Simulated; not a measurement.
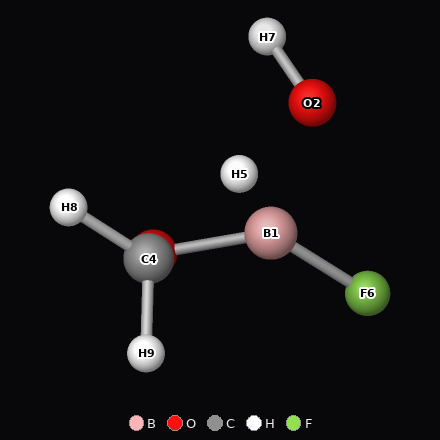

The system is the reacting system CH₄BFO₂ (fragments CH₄BFO₂ where the first distance is long, CH₂BFO + H₂O where the second is long); the picture shows the reference structure. 
- First axis: distance O2–H5 (bond that forms). Second axis: distance B1–O2 (bond that breaks).
- Relaxed at each point: all other coordinates.
- The grid has 11 × 11 points.
- Points are written as (first, second).
- Energies: eV, counted from a guessed transition structure relaxed with its forming and breaking bonds held.
- Energies and slopes of some neighbouring points disagree (a jump in structure or state, or too coarse a mesh). The reference is spin-restricted, so regions where a bond is pulled apart into radicals lie too high.
- Method: RKS PBE-D4/def2-SVP.

Its coordinates:

```yaml
atoms:
  - { symbol: B, position_ang: [-0.2954, -0.9105, 0.0295] }
  - { symbol: O, position_ang: [1.4240, -0.7056, -0.1748] }
  - { symbol: O, position_ang: [-1.1351, -0.1027, -0.6444] }
  - { symbol: C, position_ang: [-0.4627, 0.9395, 0.2157] }
  - { symbol: H, position_ang: [0.7864, 0.3271, 0.2625] }
  - { symbol: F, position_ang: [-0.5507, -1.9590, 0.7928] }
  - { symbol: H, position_ang: [1.5742, -0.6213, -1.1391] }
  - { symbol: H, position_ang: [-0.2297, 1.8221, -0.4130] }
  - { symbol: H, position_ang: [-1.1111, 1.2103, 1.0707] }
```

Range: distance O2–H5 (bond that forms) from 0.873 to 2.373 Å; distance B1–O2 (bond that breaks) from 1.350 to 2.850 Å.

What landscape does the calculation give?

Answer. The lowest grid point is at (2.373 Å, 1.350 Å), −3.47 eV from a guessed transition structure relaxed with its forming and breaking bonds held. It lies at the edge of the scanned range, so the true minimum may lie outside. The highest grid point, (0.873 Å, 2.850 Å), lies 6.35 eV above the lowest.

```tsv
second ↓, first →	0.873	0.957	1.074	1.206	1.350	1.504	1.665	1.833	2.008	2.188	2.373
2.850	2.88	2.42	2.28	2.26	2.15	2.01	1.90	1.85	1.84	1.86	1.89
2.665	2.77	2.29	2.10	2.00	1.84	1.65	1.52	1.45	1.43	1.44	1.47
2.485	2.63	2.12	1.86	1.68	1.46	1.24	1.08	0.99	0.96	0.96	0.98
2.310	2.44	1.89	1.56	1.47	1.06	0.76	0.57	0.46	0.42	0.40	0.41
2.142	2.20	1.61	1.20	0.95	0.49	0.16	−0.05	−0.17	−0.23	−0.25	−0.24
1.981	1.92	1.28	0.80	0.38	−0.12	−0.48	−0.72	−0.86	−0.94	−0.96	−0.96
1.827	1.62	0.94	0.44	−0.21	−0.76	−1.16	−1.42	−1.59	−1.68	−1.71	−1.72
1.683	1.35	0.70	−0.05	−0.76	−1.36	−1.80	−2.09	−2.28	−2.38	−2.43	−2.44
1.551	1.17	0.40	−0.42	−1.19	−1.84	−2.32	−2.64	−2.85	−2.97	−3.03	−3.04
1.434	1.18	0.33	−0.56	−1.39	−2.08	−2.61	−2.96	−3.19	−3.33	−3.39	−3.41
1.350	1.38	0.50	−0.44	−1.31	−2.05	−2.60	−2.98	−3.23	−3.38	−3.45	−3.47
```

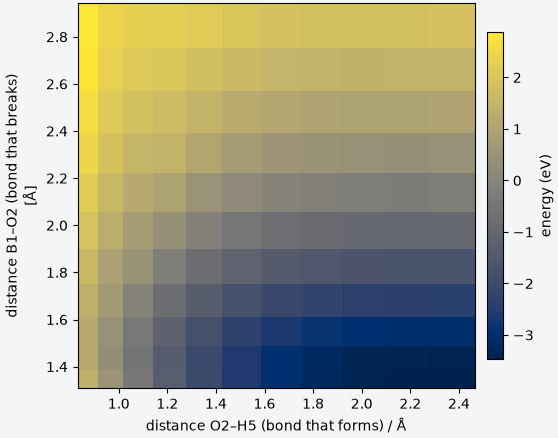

Drawn: one coloured cell a grid point.

The whole map (121 points run) took 34 min on 1 thread of Arm Neoverse V2, on a shared host.
